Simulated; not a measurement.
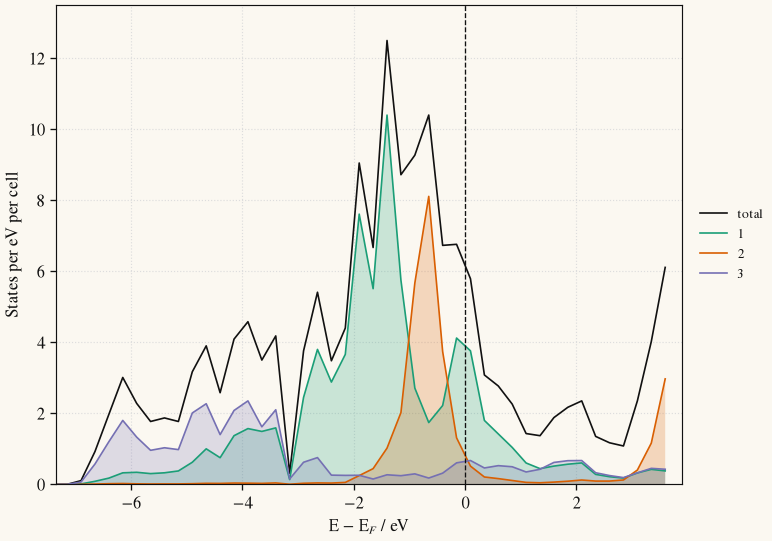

Density of states. Energies are counted from the Fermi level. The partial curves are projected on Löwdin-orthogonalised atomic shells.

Structure: SmCo₂As₂, space group P1 (No. 1), 5 atoms in the cell, a cell with substituted atoms; a = 3.99 Å, b = 3.97 Å, c = 5.53 Å, α = 69.24°, β = 68.64°, γ = 90.20°.

Level of theory: DFT with PBE, PAW plane waves, Ueff = 4.61 eV on Sm f, no spin polarisation, 5×5×4 k mesh, 420 eV cutoff.

Question: Assign each number in the legend. The candidates: As 4p, Co 3d, Sm 4f.

Answer: 1 is Co 3d; 2 is Sm 4f; 3 is As 4p.

Question: Metal or insulator, and how many states lie at the Fermi level?

Answer: It is a metal. The density of states at the Fermi level is about 6.3 per eV and cell (mean within 0.25 eV), or 1.3 per atom.

The open f shell carries no moment in this run, so this isn't likely the ground state. This magnetic state lies 1014 meV an atom above the lowest one found. The structure was built from a prototype or by substitution, so it need not be a known phase. The atoms aren't at rest in this cell (largest force 1.7 eV/Å), so the relaxed material can differ. The cell is at 14 GPa in this functional. Spin-orbit coupling is left out, which matters for Sm.

Timing: the run behind this (5 atoms in its input) needed 90 s of wall time on one thread (processor not recorded). The program was a development build.
